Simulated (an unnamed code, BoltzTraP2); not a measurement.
# Band extrema and thermoelectric coefficients of CePbS3 (invented, started as perovskite)

Aim: where do the bands of CePbS3 (invented, started as perovskite) have their extrema, how heavy are electrons and holes, and what Seebeck coefficient follows?

Calculated with the unnamed code; DFT LDA, scalar-relativistic, plane waves, PAW.

### 1. Starting point

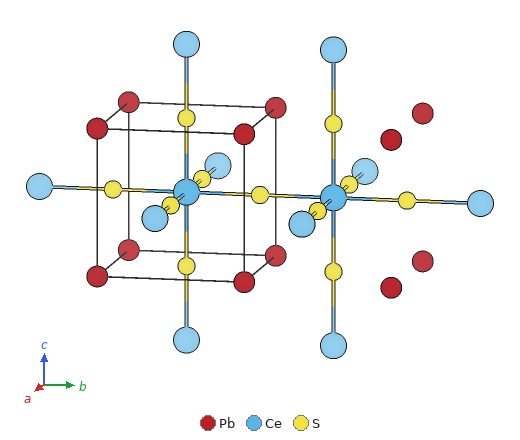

The cell as given, slightly off an axis (lead red, cerium blue, sulfur yellow). 1×2×1 cells are drawn. Some periodic images of atoms are drawn too.

### 2. A first look on a coarse mesh

A coarse mesh with broad smearing shows cheaply whether there is a gap and how far the cell is from rest. The later settings follow from it.

The input, input.yaml:

```yaml
crystal:
  lattice:
    - [5.42, 0.0, 0.0]
    - [0.0, 5.42, 0.0]
    - [0.0, 0.0, 5.42]
  atoms:
    - { symbol: Pb, position: [0.0, 0.0, 0.0] }
    - { symbol: Ce, position: [0.5, 0.5, 0.5] }
    - { symbol: S, position: [0.5, 0.5, 0.0] }
    - { symbol: S, position: [0.5, 0.0, 0.5] }
    - { symbol: S, position: [0.0, 0.5, 0.5] }
kpoints:
  mp_grid: { grid: [4, 4, 4] }
hamiltonian:
  xc: lda
scf:
  occupations: { method: gaussian, width: 0.1 }
output:
  forces: true
  stress: true
  eigenvalues: true
```

The run is started by

```sh
> dft run input.yaml --threads 4 --pin off --max-ram 9216MiB --backend cpu --events-out ev --progress --plain --runs-dir out
```

Numbers of over 12 decimals in the logs are rounded to 6 here.

The program printed:

```text
band count auto-derived: 32 (N_el = 44.0; filled up to band 22; 27 by the electrons, moments and atoms)
Engine: dft, x86_64-unknown-linux-gnu
Pseudopotentials: kind: paw
Pseudopotential: Pb, paw, valence charge 14, recommended cutoff 420 eV (normal), Pb.paw
Pseudopotential: Ce, paw, valence charge 12, recommended cutoff 420 eV (normal), Ce.paw
Pseudopotential: S, paw, valence charge 6, recommended cutoff 420 eV (normal), S.paw
Functional definition: SPW92
  exchange = slater_x
  correlation = pw_c
Crystal: 5 atoms, lattice volume = 159.220 Å³
Basis set: ecut = 420 eV, 3119 PW (Γ)
Bands: 32, of which v1, the nominal top of the filled ones, is band 22 counted from 1 (21 counted from 0)
Symmetry: 48 space group operations
Space group: Pm-3m (ITA 221), of the structure as read, at distance tolerance 5.4e-5 Å
k-points: 10 of 64
Non-local potential: Pb, projectors of the file, l = 0: 2, l = 1: 2, l = 2: 2, l = 3: 2
Non-local potential: Ce, projectors of the file, l = 0: 3, l = 1: 2, l = 2: 2, l = 3: 3
Non-local potential: S, projectors of the file, l = 0: 2, l = 1: 2, l = 2: 2
PAW form: soft (Blöchl's): semilocal exchange-correlation on the pseudo side does not see the compensation charge
PAW frozen core: Pb, regenerated for the run's functional, and the local potential with it (the file was generated under x = pbe(κ = 0.804, μ = 0.219515), c = pbe(β = 0.066725))
PAW frozen core: Ce, regenerated for the run's functional, and the local potential with it (the file was generated under x = pbe(κ = 0.804, μ = 0.219515), c = pbe(β = 0.066725))
PAW frozen core: S, regenerated for the run's functional, and the local potential with it (the file was generated under x = pbe(κ = 0.804, μ = 0.219515), c = pbe(β = 0.066725))
PAW one-centre angular grid: Pb, 590 points (default); XC on 64 Gauss nodes
PAW one-centre angular grid: Ce, 590 points (default); XC on 64 Gauss nodes
PAW one-centre angular grid: S, 110 points (default); XC on 64 Gauss nodes
Initial density: superposition of atomic densities (neutral atoms: chi_scale 0, normalization atom), corrected by the library's trained network
Initial wavefunctions: pseudopotential atomic-orbital guess
Functional: x = slater, c = lda
SCF iter   1: F=—  HF=-20612.293360 eV  |F-HF|=—  |Δ(HF+E_count)|=         —  Δρ=2.95e-2  dr2=2.05e0  ethr=1.77e-3  ⟨swp⟩=6.1  Hψ=1354  notcnv=0
preconditioner: auto → Resta (q_TF=auto, 2.202 Å⁻¹)  ε∞=4.5  [insulator: Δε(μ)=0.191 eV  Ē_g=10.231 eV  σ=0.100 eV  W_gap=0.82  n_scr=26 (ndim 8)  ℏωp=19.1 eV  f_vac=0.007  D(μ)=1.77/eV (n_scr^D=6)  ε∞_Penn≈4.5]
SCF iter   2: F=—  HF=-20612.234598 eV  |F-HF|=—  |Δ(HF+E_count)|=   5.88e-2  Δρ=1.83e-2  dr2=7.67e-1  ethr=1.77e-3  ⟨swp⟩=1.0  Hψ=400  notcnv=0
SCF iter   3: F=—  HF=-20612.192568 eV  |F-HF|=—  |Δ(HF+E_count)|=   4.20e-2  Δρ=5.20e-3  dr2=5.82e-2  ethr=1.74e-3  ⟨swp⟩=2.0  Hψ=374  notcnv=0
SCF iter   4: F=—  HF=-20612.187785 eV  |F-HF|=—  |Δ(HF+E_count)|=   4.78e-3  Δρ=2.89e-4  dr2=1.39e-4  ethr=1.32e-4  ⟨swp⟩=2.1  Hψ=481  notcnv=0
SCF iter   5: F=—  HF=-20612.187611 eV  |F-HF|=—  |Δ(HF+E_count)|=   1.73e-4  Δρ=1.40e-4  dr2=4.11e-5  ethr=3.15e-7  ⟨swp⟩=2.0  Hψ=506  notcnv=0
SCF iter   6: F=—  HF=-20612.187609 eV  |F-HF|=—  |Δ(HF+E_count)|=   1.99e-6  Δρ=3.04e-5  dr2=2.20e-6  ethr=9.34e-8  ⟨swp⟩=1.0  Hψ=317  notcnv=0  defer=8
SCF iter   7: F=-20612.187609 eV  HF=-20612.187609 eV  |F-HF|=3.18e-9  |Δ(HF+E_count)|=   8.39e-8  Δρ=2.90e-6  dr2=1.28e-8  ethr=2.27e-10  ⟨swp⟩=7.1  Hψ=1364  notcnv=0
SCF 1 converged in 7 iterations: F = -20612.187609 eV  dr2 = 1.28e-8
  greatest PAW one-centre occupation: 0.985 electrons in one spin orbital (limit 2), on the Ce atom at site 1 (counted from 0), in its partial waves of l = 0
SCF converged after 7 iterations
Free energy (F): -20612.187609 eV
Harris-Foulkes:  -20612.187609 eV  (|F-HF|=3.18e-9)
Internal energy: -20612.187562 eV  (E = F + TS)
E sigma→0 (E₀):  -20612.187586 eV
Entropy (-TS):   -0.000047 eV (-0.009 meV/atom)
Fermi energy:    5.346407 eV
--- Per-component energies (eV) ---
  E_band       = -235.554711
  E_kinetic    = 975.269977
  E_local      = -2334.055766  (includes V_loc(G=0)·N_el)
  E_nonlocal   = 395.228410
  E_hartree    = 840.901318
  E_xc         = -726.928731
  E_vxc        = -640.363094  (∫ρ·V_xc dr)
  E_paw        = -17104.775229  (= ΣΔE_a)
  E_vpaw       = -313.439501  (= ΣTr[D̂ρ^β])
  E_aug_tail   = 0.000050  (compensation charges beyond the density's cutoff)
  E_ewald      = -2658.644822
  E_core_change = 0.817229  (= ΣΔE_core)
  E_smearing   = -0.000047  (= −TS)
  E_closure    = 0.000000  (closes the sum)
  Σ components = -20612.187609   (vs F -20612.187609, Δ=0.00e0)
--- Forces (eV/Å), atoms counted from 1 ---
  atom   1  Pb    -0.00000000     0.00000000     0.00000000
  atom   2  Ce     0.00000000     0.00000000    -0.00000000
  atom   3  S      0.00000000    -0.00000000    -0.00000000
  atom   4  S      0.00000000     0.00000000     0.00000000
  atom   5  S      0.00000000     0.00000000    -0.00000000
  max |Σ_I F_I| component: 3.57e-29 eV/Å
--- Stress (GPa, compression-positive) ---
       -7.009497       0.000000       0.000000
        0.000000      -7.009497       0.000000
        0.000000       0.000000      -7.009497
  P = ⅓ Tr σ = -7.0095 GPa (-70.095 kbar)
--- Band table (eV; the first three rows and the last of 10) ---
  k-point 0: bands = [... 18 lower, 4.0752, 4.3081, 4.3081, 4.3081, 5.8860, 6.2138, 6.2138, 6.2138, ... 6 higher]
  k-point 1: bands = [... 18 lower, 3.8789, 3.9522, 4.2995, 4.2995, 5.8817, 6.0427, 6.0427, 6.1974, ... 6 higher]
  k-point 2: bands = [... 18 lower, 3.8379, 3.8544, 4.3088, 4.3088, 5.5722, 5.8775, 5.9648, 5.9648, ... 6 higher]
  k-point 9: bands = [... 18 lower, 2.3230, 5.1036, 5.1036, 5.1036, 5.8722, 5.8750, 5.8750, 5.8750, ... 6 higher]
```

It took 2.1 s on 4 threads of Intel Xeon Platinum 8488C (Sapphire Rapids), shared host; peak memory 0.53 GiB.

In the SCF lines HF is the Harris–Foulkes energy and dr2 the Hartree energy of the density residual, in eV; the loop may stop once dr2 is under the threshold and the program's other checks hold. Hψ counts applications of the Hamiltonian.

A gap read on the k-mesh alone can miss the band edges.

This step gave:

```
free energy                         : -20612.1876 eV
pressure                            : -7.009 GPa
energy per atom                     : -4122.4375 eV
volume per atom                     : 31.84 Å³
VBM k                               : -0.5, -0.5, -0.5
CBM k                               : 0, 0, -0.5
gap on the ground-state mesh        : 0.4686 eV
direct gap on the ground-state mesh : 0.5304 eV
```

The cell starts stretched (-7.0 GPa), and the mesh shows a gap of 0.47 eV.

### 3. Relaxing the structure

Gaps and masses hang on the geometry, which is therefore relaxed at this level first.

input.yaml, the sections that differ from step 2:

```yaml
kpoints:
  mp_grid: { grid: [8, 8, 8] }
scf:
  occupations: { method: gaussian, width: 0.02 }
output:
  forces: true
  stress: true
  eigenvalues: true
  write_density: true
  write_potential: true
  elf: true
  volumetric_format: npy
relax:
  adjacent_minimum: "off"
  f_tol: 0.005
  max_steps: 80
  cell: { stress_tol: 0.05 }
# crystal, hamiltonian: as in step 2
```

The program printed:

```text
[...]
Crystal: 5 atoms, lattice volume = 159.220 Å³
Basis set: ecut = 420 eV, 3119 PW (Γ)
Bands: 32, of which v1, the nominal top of the filled ones, is band 22 counted from 1 (21 counted from 0)
Symmetry: 48 space group operations
[...]
k-points: 35 of 512
[...]
SCF iter   1: F=—  HF=-20612.296716 eV  |F-HF|=—  |Δ(HF+E_count)|=         —  Δρ=2.97e-2  dr2=2.09e0  ethr=1.77e-3  ⟨swp⟩=6.5  Hψ=4688  notcnv=0
[...]
SCF iter   7: F=-20612.188248 eV  HF=-20612.188248 eV  |F-HF|=6.99e-9  |Δ(HF+E_count)|=   1.57e-8  Δρ=2.41e-6  dr2=1.08e-8  ethr=2.27e-10  ⟨swp⟩=12.1  Hψ=7856  notcnv=0
SCF 1 converged in 7 iterations: F = -20612.188248 eV  dr2 = 1.08e-8
[...]
relax step   1: F+E_penalty+E_count = -20612.18824843 eV  Δ(F+E_penalty+E_count) = +0.000e0 eV  max|allowed force component| = 1.158e-29 eV/Å  Δτ_max = 0.0000 Å  P = -7.000 GPa  Ω = 159.220 Å³  (7 SCF iters, dr2 threshold 1.00e-7 eV, accepted)
Crystal: 5 atoms, lattice volume = 137.093 Å³
Basis set: ecut = 420 eV, 2721 PW (Γ)
[...]
iter 1 solved again at ethr=2.54e-3 eV; its pass at ethr=3.10e-3 eV (dr2=1.12e0 eV) is discarded
[...]
SCF iter   7: F=-20612.741087 eV  HF=-20612.741087 eV  |F-HF|=4.73e-11  |Δ(HF+E_count)|=   1.21e-7  Δρ=4.10e-6  dr2=2.59e-8  ethr=1.14e-9  ⟨swp⟩=14.6  Hψ=8633  notcnv=0
SCF 2 converged in 7 iterations: F = -20612.741087 eV  dr2 = 2.59e-8
[...]
relax step   2: F+E_penalty+E_count = -20612.74108706 eV  Δ(F+E_penalty+E_count) = -5.528e-1 eV  max|allowed force component| = 1.362e-29 eV/Å  Δτ_max = 0.0000 Å  P = +0.026 GPa  Ω = 137.093 Å³  energy of the carried Pulay correction = +1.961e-3 eV  (7 SCF iters, dr2 threshold 5.00e-7 eV, accepted)
[...]
SCF iter   6: F=-20612.739166 eV  HF=-20612.739166 eV  |F-HF|=3.64e-12  |Δ(HF+E_count)|=  1.09e-11  Δρ=3.18e-8  dr2=1.86e-12  ethr=1.00e-12  ⟨swp⟩=4.3  Hψ=4718  notcnv=0
SCF 3 converged in 6 iterations: F = -20612.739166 eV  dr2 = 1.86e-12
relax step   3: F+E_penalty+E_count = -20612.73916624 eV  Δ(F+E_penalty+E_count) = +1.921e-3 eV  max|allowed force component| = 1.263e-29 eV/Å  Δτ_max = 0.0000 Å  P = +0.025 GPa  Ω = 137.093 Å³  stress off target by 2.50e-2 GPa  SCF on the basis re-selected at this cell (its energy is not comparable with the rows above)  (6 SCF iters)
basis re-selected at this cell: Δ(F+E_penalty+E_count) = +1.921e-3 eV, ΔP = -0.001 GPa vs the last step (what re-selecting the basis moved, of the pressure what is left beyond the Pulay correction that the steps carried, after the strain that the cell walked since its last selection, with what the two solves' SCF thresholds leave and, on support functions, any second-order correction that the steps lacked; it is no measure of the basis error at this ecutwfc). The dense FFT grid was sized anew with the basis: this SCF ran on 36×36×36 points, the steps before it on 40×40×40, so part of this shift can come from that change (see relax.cell in the input reference). [rest of the remark cut]
SCF converged after 6 iterations
Free energy (F): -20612.739166 eV
[...]
Internal energy: -20612.739166 eV  (E = F + TS)
E sigma→0 (E₀):  -20612.739166 eV
Fermi energy:    7.038348 eV
[...]
--- Stress (GPa, compression-positive) ---
        0.024999      -0.000000      -0.000000
       -0.000000       0.024999      -0.000000
       -0.000000      -0.000000       0.024999
  P = ⅓ Tr σ = 0.0250 GPa (0.250 kbar)
--- Band table (eV; the first three rows and the last of 35) ---
  k-point 0: bands = [... 18 lower, 5.4722, 6.1510, 6.1510, 6.1510, 7.9880, 8.3818, 8.3818, 8.3818, ... 6 higher]
  k-point 1: bands = [... 18 lower, 5.4213, 5.8100, 6.1474, 6.1474, 7.9853, 8.2372, 8.2372, 8.3745, ... 6 higher]
  k-point 2: bands = [... 18 lower, 5.2581, 5.3043, 6.1431, 6.1431, 7.9791, 8.1168, 8.1168, 8.2285, ... 6 higher]
  k-point 34: bands = [... 18 lower, 3.5961, 6.7555, 6.7555, 6.7555, 7.9304, 7.9304, 7.9304, 7.9403, ... 6 higher]
--- Relaxed structure (2 steps of the walk, 2 accepted, 1 SCFs on fresh bases) ---
  F+E_penalty+E_count = -20612.73916624 eV   max|allowed force component| = 1.263e-29 eV/Å   (the final SCF, on the basis selected at the relaxed cell)
  cell:  # Å, volume = 137.0927 Å³
    - [5.156299, 0, 0]
    - [0, 5.156299, 0]
    - [0, 0, 5.156299]
  atoms:
    - { symbol: Pb, position: [0, 0, 0] }
    - { symbol: Ce, position: [0.500000, 0.5, 0.5] }
    - { symbol: S, position: [0.500000, 0.5, 0] }
    - { symbol: S, position: [0.500000, 0, 0.5] }
    - { symbol: S, position: [0, 0.5, 0.5] }
```

The job ended after 6.9 s (4 threads; peak memory 0.63 GiB).

Relaxation path:

```tsv
step	energy less that of the first step (eV)	largest force component (eV/Å)	pressure (GPa)	volume (Å³)
1	0.0000	0.0000	-7.00	159.22
2	-0.5528	0.0000	0.03	137.09
3*	-0.5509	0.0000	0.02	137.09
```

Relaxation steps marked * repeat the geometry before them on a plane-wave basis chosen anew for their cell, so energy and pressure can jump there.

The run keeps the 48 symmetry operations that it works with, so distortions that break them were not tested.

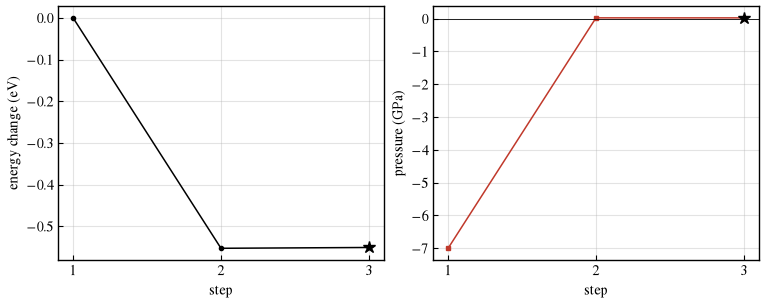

Energy and pressure along the relaxation. Stars mark steps on a basis chosen anew.

```tsv
conventional cell, symmetrised	before	after	change
a (Å)	5.420	5.156	-4.9 %
b (Å)	5.420	5.156	-4.9 %
c (Å)	5.420	5.156	-4.9 %
volume (Å³/atom)	31.84	27.42	-13.9 %
```

Final coordinates:

```xyz
5
Lattice="5.1563 0.0000 0.0000 0.0000 5.1563 0.0000 0.0000 0.0000 5.1563" Properties=species:S:1:pos:R:3 pbc="T T T"
Pb    0.0000    0.0000    0.0000
Ce    2.5781    2.5781    2.5781
S     2.5781    2.5781    0.0000
S     2.5781    0.0000    2.5781
S     0.0000    2.5781    2.5781
```

This step gave:

```
free energy                         : -20612.7392 eV
pressure                            : 0.02500 GPa
energy per atom                     : -4122.5478 eV
volume per atom                     : 27.42 Å³
CBM k                               : 0.25, 0.25, 0.25
gap on the ground-state mesh        : 0.5662 eV
direct gap on the ground-state mesh : 0.6163 eV
```

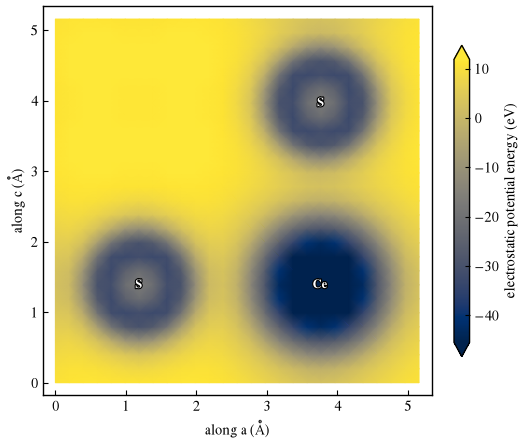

Electrostatic potential energy in the ac plane at fractional y = 0.500, with atoms of Ce and S within 0.2 Å of it. With pseudopotentials it is smooth inside the atoms' cores, unlike the true potential. The map starts off the cell's origin, so that atoms lie inside it.

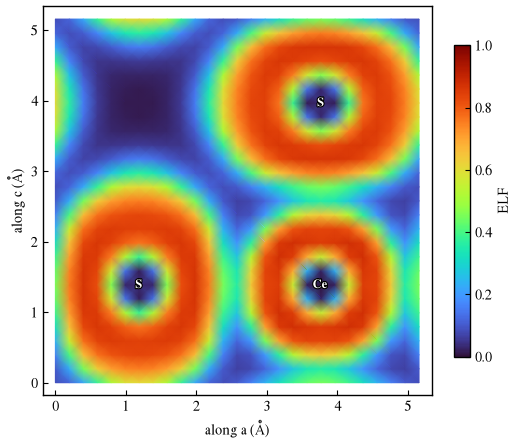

ELF in the ac plane at fractional y = 0.500, with atoms of Ce and S within 0.2 Å of it. It is the smooth field of the valence electrons, not physical close to the nuclei. The map starts off the cell's origin, so that atoms lie inside it.

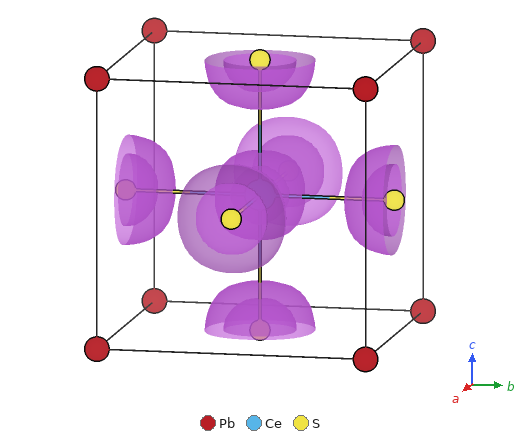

Surface of ELF = 0.82.

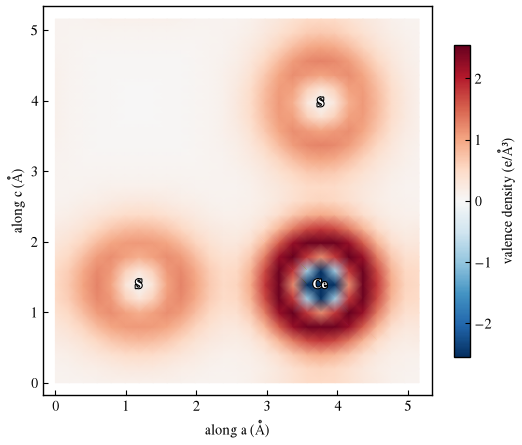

Valence density in the ac plane at fractional y = 0.500, with atoms of Ce and S within 0.2 Å of it. It is the smooth field of the valence electrons, not physical close to the nuclei. The map starts off the cell's origin, so that atoms lie inside it.

The cell shrank by 13.9 % in volume.

### 4. Relaxation

This relaxation starts from the cell in which the run before ended, with a plane-wave basis chosen for that cell.

input.yaml, the sections that differ from step 3:

```yaml
crystal:
  lattice:
    - [5.1562991294, 0.0, 0.0]
    - [0.0, 5.1562991294, 0.0]
    - [0.0, 0.0, 5.1562991294]
  atoms:
    - { symbol: Pb, position: [0.0, 0.0, 0.0] }
    - { symbol: Ce, position: [0.5, 0.5, 0.5] }
    - { symbol: S, position: [0.5, 0.5, 0.0] }
    - { symbol: S, position: [0.5, 0.0, 0.5] }
    - { symbol: S, position: [0.0, 0.5, 0.5] }
output:
  forces: true
  stress: true
  eigenvalues: true
# kpoints, hamiltonian, scf, relax: as in step 3
```

The program printed:

```text
[...]
Crystal: 5 atoms, lattice volume = 137.093 Å³
Basis set: ecut = 420 eV, 2721 PW (Γ)
Bands: 32, of which v1, the nominal top of the filled ones, is band 22 counted from 1 (21 counted from 0)
Symmetry: 48 space group operations
[...]
k-points: 35 of 512
[...]
cell:  # Å, volume = 137.0927 Å³
    - [5.1562991294, 0.0, 0.0]
    - [0.0, 5.1562991294, 0.0]
    - [0.0, 0.0, 5.1562991294]
  atoms:
    - { symbol: Pb, position: [0.0, 0.0, 0.0] }
    - { symbol: Ce, position: [0.500000, 0.500000, 0.500000] }
    - { symbol: S, position: [0.500000, 0.500000, 0.0] }
    - { symbol: S, position: [0.500000, 0.0, 0.500000] }
    - { symbol: S, position: [0.0, 0.500000, 0.500000] }
[key lines of the parts left out:]
SCF converged after 8 iterations
Free energy (F): -20612.739166 eV
Fermi energy:    7.038348 eV
P = ⅓ Tr σ = 0.0250 GPa (0.250 kbar)
```

The job ended after 6 s (4 threads; peak memory 0.6 GiB).

Little changed from the start: no atom moved by 0.005 Å and no cell edge by 0.1 %.

### 5. Tighter thresholds

The runs that follow take small differences, which need a base closer to rest than an ordinary relaxation gives.

Changes to input.yaml since step 4:

```diff
@@ -16,3 +16,3 @@
 scf:
-  occupations: { method: gaussian, width: 0.02 }
+  occupations: { method: fixed }
 output:
@@ -23,4 +23,4 @@
   adjacent_minimum: "off"
-  f_tol: 0.005
-  max_steps: 80
-  cell: { stress_tol: 0.05 }
+  f_tol: 0.001
+  max_steps: 60
+  cell: { stress_tol: 0.01 }
```

The program printed:

```text
[...]
Crystal: 5 atoms, lattice volume = 137.093 Å³
Basis set: ecut = 420 eV, 2721 PW (Γ)
Bands: 27, of which v1, the nominal top of the filled ones, is band 22 counted from 1 (21 counted from 0)
Symmetry: 48 space group operations
[...]
k-points: 35 of 512
[...]
--- Relaxed structure (3 steps of the walk, 3 accepted, 1 SCFs on fresh bases) ---
[...]
cell:  # Å, volume = 137.1457 Å³
    - [5.156963, 0, 0.0]
    - [0, 5.156963, 0]
    - [0.0, 0, 5.156963]
  atoms:
    - { symbol: Pb, position: [0, 0, 0] }
    - { symbol: Ce, position: [0.500000, 0.500000, 0.500000] }
    - { symbol: S, position: [0.500000, 0.500000, 0] }
    - { symbol: S, position: [0.500000, 0, 0.500000] }
    - { symbol: S, position: [0, 0.500000, 0.500000] }
[key lines of the parts left out:]
SCF converged after 5 iterations
Free energy (F): -20612.739167 eV
Fermi energy:    6.750875 eV
P = ⅓ Tr σ = 0.0000 GPa (0.000 kbar)
```

Run time: 8.2 s. Hardware: 4 threads; peak memory 0.59 GiB; 31 s of CPU time.

Little changed from the start: no atom moved by 0.005 Å and no cell edge by 0.1 %.

Numbers from this step:

```yaml
pressure: 3.38e-6 GPa
volume_per_atom: 27.43 Å³
direct_gap_on_the_ground_state_mesh: 0.6162 eV
```

[end of part 1 of 3]

[Launcher and loader lines and one remark on files are left out of these logs.]

[Logs are printed without paths, hosts, clocks, repeated set-up lines and the standing remarks that a program may print on its own settings, such as how far it seeks lower states.]

[Hosts, paths, dates, database ids (printed as entryN), source tags and the programs' standing remarks are cut or masked in the printed files.]
